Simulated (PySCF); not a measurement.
# NMR shielding calculation of C₄H₈O

The run: NMR shielding calculation of C₄H₈O (Furan, tetrahydro-). Method and program: GIAO KT2/pcSseg-1 NMR shielding, non-relativistic, gas phase (PySCF 2.14.0).

The geometry comes from this level: GFN2-xTB, MD frame at 8718 fs, 150 K. Figures and captions count atoms from 1; the log counts them from 0 in places.

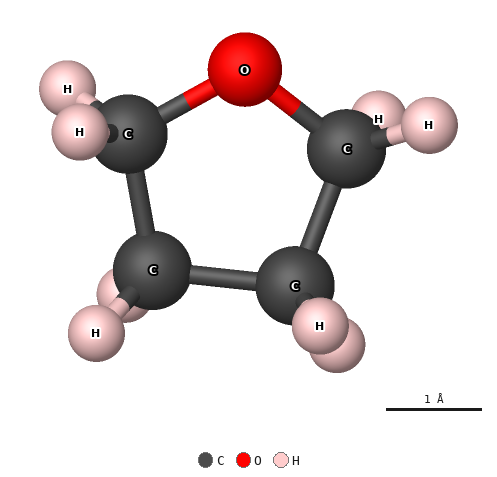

*The input geometry (ball-and-stick view, seen on its broad side).*

**Results in brief**

| quantity | value |
| --- | --- |
| outcome | converged |
| total energy | −236.247257 hartree |
| HOMO | −5.46 eV |
| LUMO | 0.38 eV |
| dipole moment | 1.72 D |
| isotropic shielding, C | 112.3 to 160.0 ppm |
| isotropic shielding, O | 277.1 ppm |
| isotropic shielding, H | 26.8 to 30.3 ppm |
| hardware | 1 CPU thread, shared host |
| wall time | 14 s |
| peak memory | 0.58 GiB |

**The input**
```
{"job": {"kind": "nmr", "xc": "KT2", "basis": "pcSseg-1", "pop": false}, "charge": 0, "multiplicity": 1}
C     -1.020141     5.853343     2.766469
C      0.459408     6.188728     2.784376
C      0.597700     7.333978     1.762083
O     -0.673781     7.931742     1.671884
C     -1.669313     7.063796     2.168607
H     -1.179241     4.944609     2.172764
H     -1.442477     5.649043     3.767156
H      1.085594     5.352068     2.525459
H      0.782915     6.538318     3.730635
H      0.885828     7.017538     0.769597
H      1.337802     8.140179     1.992531
H     -2.372186     6.786253     1.384219
H     -2.208180     7.579538     2.967483
```

The first line tells a small driver script what to run in PySCF; the rest is the geometry in Å.

Launched with:
```bash
OMP_NUM_THREADS=1 python <driver script> task.json out
```

**Output**
```
coarse grid: 10392 points
cycle   1  E = -236.1065768533  dE =  5.474e-01  |g| = 6.912e-01  |ddm| = 3.108e+00
cycle   2  E = -235.8585658650  dE =  2.480e-01  |g| = 1.293e+00  |ddm| = 2.294e+00
cycle   3  E = -236.2027725855  dE = -3.442e-01  |g| = 1.463e-01  |ddm| = 1.820e+00
cycle   4  E = -236.2065085865  dE = -3.736e-03  |g| = 6.869e-02  |ddm| = 1.738e-01
cycle   5  E = -236.2075863012  dE = -1.078e-03  |g| = 1.437e-02  |ddm| = 6.478e-02
cycle   6  E = -236.2076305431  dE = -4.424e-05  |g| = 1.912e-03  |ddm| = 1.283e-02
cycle   7  E = -236.2076310502  dE = -5.072e-07  |g| = 1.070e-03  |ddm| = 2.173e-03
final grid: 99016 points
cycle   8  E = -236.2472122467  dE = -1.911e-04  |g| = 1.409e-02  |ddm| = 4.343e-02
cycle   9  E = -236.2471487024  dE =  6.354e-05  |g| = 2.145e-02  |ddm| = 3.211e-02
cycle  10  E = -236.2472562025  dE = -1.075e-04  |g| = 2.053e-03  |ddm| = 2.170e-02
cycle  11  E = -236.2472568941  dE = -6.915e-07  |g| = 8.412e-04  |ddm| = 2.092e-03
cycle  12  E = -236.2472570381  dE = -1.440e-07  |g| = 1.020e-04  |ddm| = 6.358e-04
cycle  13  E = -236.2472570401  dE = -2.030e-09  |g| = 3.422e-05  |ddm| = 1.243e-04
cycle  14  E = -236.2472570404  dE = -2.900e-10  |g| = 5.656e-06  |ddm| = 3.522e-05
```

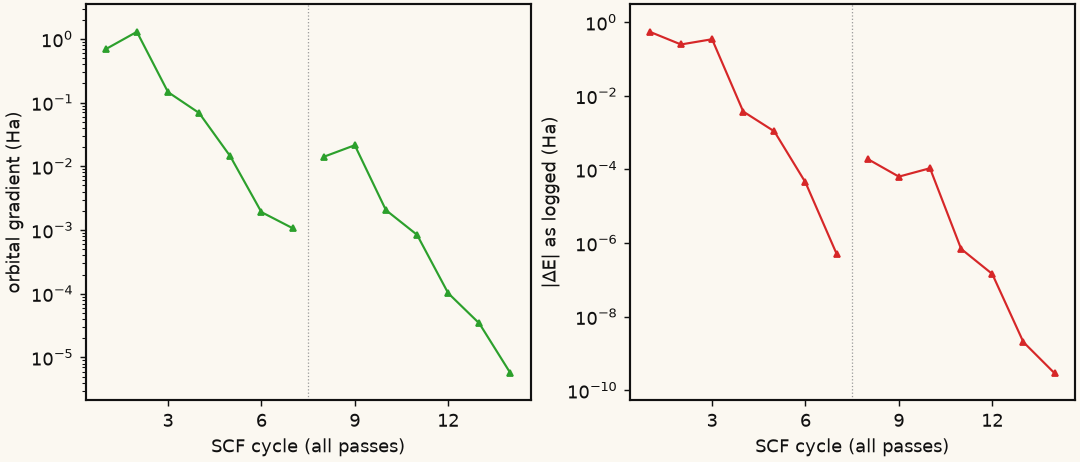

*Convergence of the self-consistent field: orbital gradient and size of the energy change against the SCF cycle. The dotted line marks the change from a coarse to the final integration grid.*

The first 7 cycles use a coarse grid, the final grid takes over at cycle 8, and the field converges after 14 cycles in all.

```
converged SCF energy = -236.2472570404

GIAO shielding tensors (ppm)
atom      isotropic    diamagn.    paramagn.     s11        s22        s33       span
  0 C      158.779     244.178     -85.400    131.199    171.784    173.352     42.153
  1 C      160.017     244.366     -84.348    125.265    177.104    177.682     52.416
  2 C      112.337     253.258    -140.921     69.736    100.547    166.729     96.993
  3 O      277.083     387.083    -110.000    171.851    253.981    405.419    233.568
  4 C      115.623     250.241    -134.618     69.924    105.047    171.899    101.975
  5 H       29.543      39.509      -9.966     24.571     27.631     36.427     11.856
  6 H       29.345      30.352      -1.006     25.322     26.785     35.928     10.606
  7 H       30.034      37.660      -7.626     25.681     27.466     36.954     11.273
  8 H       30.260      26.125       4.135     24.957     28.428     37.394     12.437
  9 H       27.846      35.698      -7.852     22.953     26.528     34.057     11.104
 10 H       26.847      22.925       3.922     22.871     25.401     32.268      9.397
 11 H       27.556      30.820      -3.264     22.696     26.720     33.254     10.558
 12 H       27.446      22.694       4.752     22.012     26.673     33.653     11.640
```

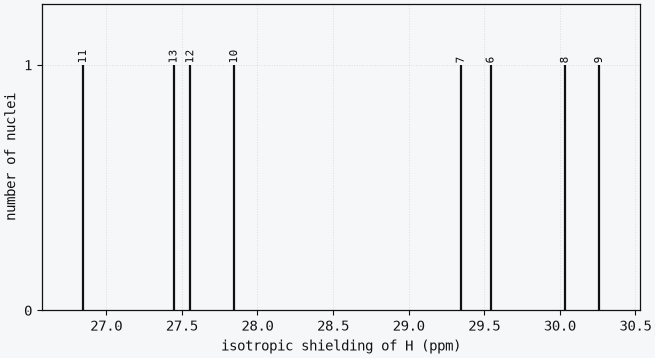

*Isotropic shieldings of the hydrogen nuclei in this fixed geometry, labelled by atom number; shielding grows to the right, so chemical shift grows to the left.*

The least shielded is H11 (26.8 ppm), the most shielded H9 (30.3 ppm).

Hardware used: one thread of Arm Neoverse V1. The machine was shared with other jobs.
